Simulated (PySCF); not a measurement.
## Excited-state calculation, with input and output: C5H9NSi

C5H9NSi, computed with TDA LDA/def2-SVPD, vertical, gas phase, core orbitals frozen in the response (PySCF 2.14.0).

Some settings of this run were made unusual or wrong on purpose. The geometry comes from this level: GFN2-xTB.

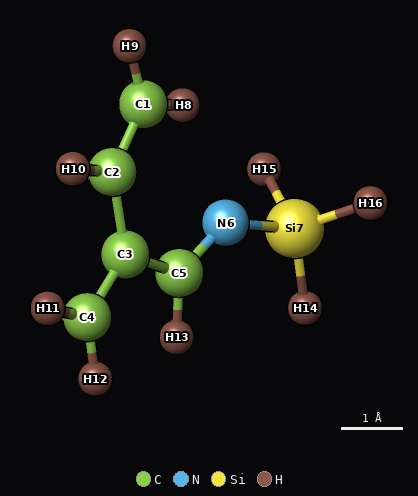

**Figure 1.** The structure as given in the input (ball-and-stick view, seen at a tilt; atoms are numbered from 1 in the order of the input).

The input
```
{"job": {"kind": "uv", "xc": "LDA", "basis": "def2-SVPD", "nstates": 12, "ntriplets": 2, "tda": true, "scf": {"guess": "1e", "max_cycle": 66}}, "charge": 0, "multiplicity": 1}
C     -1.643628     1.468905     0.001098
C     -1.862857     0.167867    -0.138786
C     -0.860282    -0.892353    -0.102905
C     -1.229235    -2.165808    -0.315385
C      0.555689    -0.634803     0.168922
N      1.030491     0.472108     0.525304
Si     2.602187     1.026326     0.929279
H     -0.657063     1.859577     0.171476
H     -2.455603     2.175525    -0.049176
H     -2.871852    -0.190425    -0.311422
H     -2.255130    -2.435101    -0.502689
H     -0.517948    -2.974730    -0.297858
H      1.186216    -1.529300     0.046183
H      3.696632     0.048978     0.854756
H      2.830634     2.109999    -0.024528
H      2.444151     1.502179     2.301803
```

The first line tells a small driver script what to run in PySCF; the rest is the geometry in Å.

Launch command:
```bash
OMP_NUM_THREADS=1 python <driver script> task.json out
```

What the program printed
```
final grid: 127312 points
cycle   1  E = -447.2904669114  dE =  1.704e+01  |g| = 1.045e+01  |ddm| = 4.837e+02
cycle   2  E = -416.2058028323  dE =  3.108e+01  |g| = 1.575e+01  |ddm| = 5.217e+02
cycle   3  E = -504.0512445907  dE = -8.785e+01  |g| = 8.061e+00  |ddm| = 1.522e+02
cycle   4  E = -515.5808554265  dE = -1.153e+01  |g| = 5.402e+00  |ddm| = 7.000e+01
cycle   5  E = -499.6403765899  dE =  1.594e+01  |g| = 7.828e+00  |ddm| = 8.311e+01
cycle   6  E = -526.0703201142  dE = -2.643e+01  |g| = 3.390e+00  |ddm| = 7.537e+01
cycle   7  E = -525.4391198466  dE =  6.312e-01  |g| = 4.835e+00  |ddm| = 1.876e+01
cycle   8  E = -535.7943876279  dE = -1.036e+01  |g| = 1.286e+00  |ddm| = 1.567e+01
cycle   9  E = -531.2265866871  dE =  4.568e+00  |g| = 2.611e+00  |ddm| = 6.933e+00
cycle  10  E = -536.2456408039  dE = -5.019e+00  |g| = 8.010e-01  |ddm| = 6.782e+00
cycle  11  E = -536.4056262856  dE = -1.600e-01  |g| = 3.135e-01  |ddm| = 1.895e+00
cycle  12  E = -536.4310713515  dE = -2.545e-02  |g| = 2.081e-01  |ddm| = 8.091e-01
cycle  13  E = -536.4398555064  dE = -8.784e-03  |g| = 1.350e-01  |ddm| = 5.983e-01
cycle  14  E = -536.4443411392  dE = -4.486e-03  |g| = 6.595e-02  |ddm| = 3.362e-01
cycle  15  E = -536.4453844784  dE = -1.043e-03  |g| = 2.675e-02  |ddm| = 1.319e-01
cycle  16  E = -536.4455480388  dE = -1.636e-04  |g| = 8.122e-03  |ddm| = 5.750e-02
cycle  17  E = -536.4455610726  dE = -1.303e-05  |g| = 3.818e-03  |ddm| = 1.982e-02
cycle  18  E = -536.4455650079  dE = -3.935e-06  |g| = 3.397e-04  |ddm| = 7.582e-03
cycle  19  E = -536.4455650411  dE = -3.317e-08  |g| = 9.254e-05  |ddm| = 1.307e-03
cycle  20  E = -536.4455650338  dE =  7.368e-09  |g| = 1.874e-04  |ddm| = 5.137e-04
cycle  21  E = -536.4455650437  dE = -9.974e-09  |g| = 1.299e-05  |ddm| = 3.216e-04
cycle  22  E = -536.4455650437  dE = -2.058e-11  |g| = 1.077e-05  |ddm| = 6.002e-05
converged SCF energy = -536.4455650437

Static polarisability (au): isotropic 107.449, principal 67.569 108.921 145.858

Singlet excitations
state   eV       nm        f      main configurations
  1   2.8922    428.7   0.00029   H->L 0.99
  2   4.1417    299.4   0.05031   H-1->L 0.52, H->L+1 0.20, H-2->L 0.14
  3   4.2289    293.2   0.01138   H->L+1 0.79, H-1->L 0.11
  4   5.1457    240.9   0.00079   H->L+2 0.89
  5   5.3848    230.2   0.28950   H-2->L 0.50, H-4->L 0.14, H->L+2 0.08
  6   5.4077    229.3   0.02998   H-3->L 0.92
  7   5.7069    217.3   0.00850   H-1->L+2 0.95
  8   5.8298    212.7   0.24661   H-1->L+1 0.52, H-2->L+1 0.19
  9   5.9422    208.7   0.01598   H->L+3 0.95
 10   6.0143    206.1   0.01112   H-5->L 0.84, H-4->L 0.12
 11   6.0793    203.9   0.02941   H->L+4 0.86
 12   6.2380    198.8   0.00309   H->L+5 0.98

Triplet excitations (Tamm-Dancoff, eV): 2.5901 3.0063
```

What the run reported

| quantity | value |
| --- | --- |
| outcome | converged |
| total energy | −536.445565 hartree |
| HOMO | −5.63 eV |
| LUMO | −2.90 eV |
| dipole moment | 1.39 D |
| mean polarisability | 107.45 a.u. |
| lowest singlet excitation | 2.89 eV |
| hardware | 1 CPU thread, shared host |
| wall time | 39 s |
| peak memory | 0.74 GiB |

Some settings of this run were drawn to be unusual or wrong. It converged; results that depend on the unusual settings are not reference values.

Hardware: one thread of Arm Neoverse V1. The machine was shared with other jobs.
